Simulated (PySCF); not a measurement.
# C$_{4}$H$_{7}$ClGeO: what the fields show

```yaml
atoms:
  - { symbol: C, position_ang: [2.0111, -0.0539, 0.7031] }
  - { symbol: C, position_ang: [0.8009, 0.0396, 0.1825] }
  - { symbol: C, position_ang: [-0.0067, -1.0887, -0.3874] }
  - { symbol: C, position_ang: [-1.4927, -0.7747, -0.1532] }
  - { symbol: O, position_ang: [-1.7701, 0.5929, -0.3811] }
  - { symbol: Ge, position_ang: [-0.3652, 1.6359, 0.0002] }
  - { symbol: Cl, position_ang: [-0.0824, 2.8957, -1.6561] }
  - { symbol: H, position_ang: [2.5357, 0.8068, 1.0824] }
  - { symbol: H, position_ang: [2.5303, -0.9998, 0.7633] }
  - { symbol: H, position_ang: [0.2588, -2.0530, 0.0456] }
  - { symbol: H, position_ang: [0.1730, -1.1241, -1.4665] }
  - { symbol: H, position_ang: [-2.1259, -1.3503, -0.8339] }
  - { symbol: H, position_ang: [-1.7639, -1.0356, 0.8765] }
  - { symbol: H, position_ang: [-0.7037, 2.5088, 1.2026] }
```

Geometry: GFN2-xTB.

Theory: PBE0/def2-SVPD, SCF density, gas phase in PySCF 2.14.0.

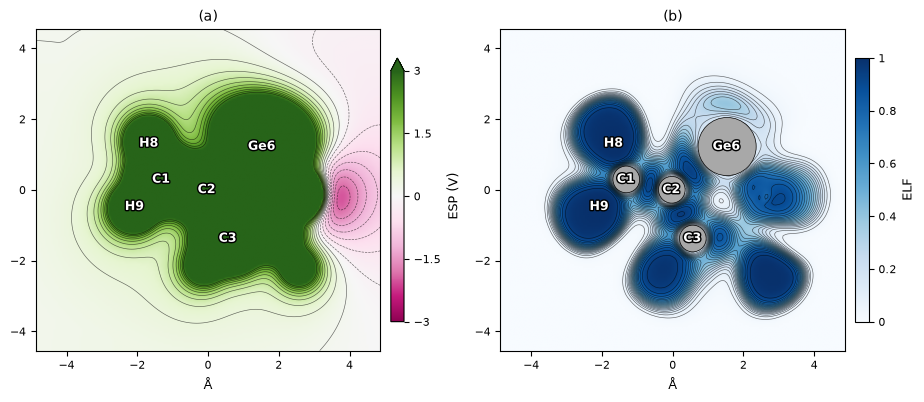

Figure 1. (a) electrostatic potential; (b) ELF on the plane of atoms C1, C2 and C3. Grey discs cover the atomic cores in the ELF map.

> Describe what can be read from this map.

Atoms in the plane: C, Ge and H.
C–C (1.32 Å): the ELF peaks at about 0.95 between the atoms: a multiple bond.
C–Ge (1.99 Å): the ELF peaks at about 0.95 in the valence shell of C, 0.7 Å from its nucleus, and is about 0.75 at the midpoint.
C–H (1.08 Å): the ELF climbs to about 1 towards the hydrogen, as it does in any bond to H: a covalent bond by its length.
C–C (1.50 Å): the ELF peaks at about 0.95 between the atoms: localised, covalent bonding.
The ELF also peaks beside O5, away from the bonds: lone-pair regions.
In this plane, outside the dense part of the molecule, the potential is most negative (−2.0 V) near O5, which lies off the plane.

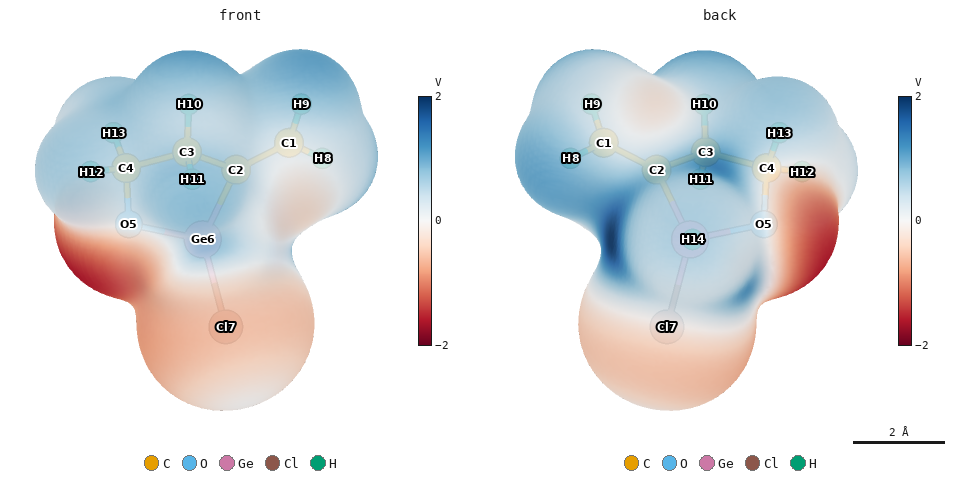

Figure 2. The molecular electrostatic potential painted on the density surface at 0.002 e/bohr³, seen from the front and from behind; red is negative and blue positive.

> Where is the surface potential most negative and most positive?

The most negative region (about −1.6 V, or −37 kcal/mol for a unit charge) lies over O5, the most positive (about +1.9 V, or +44 kcal/mol for a unit charge) over Ge6. O5 is a likely acceptor of a hydrogen bond.

> What dipole moment does the calculation give?

Its dipole moment is 2.97 D.

Cost: the TDDFT PBE0/def2-SVPD run behind this (14 atoms in its input) took 62 s of wall time on one thread of Arm Neoverse V1, with a peak memory of 0.91 GiB. The host was shared with other jobs, which can slow a run.
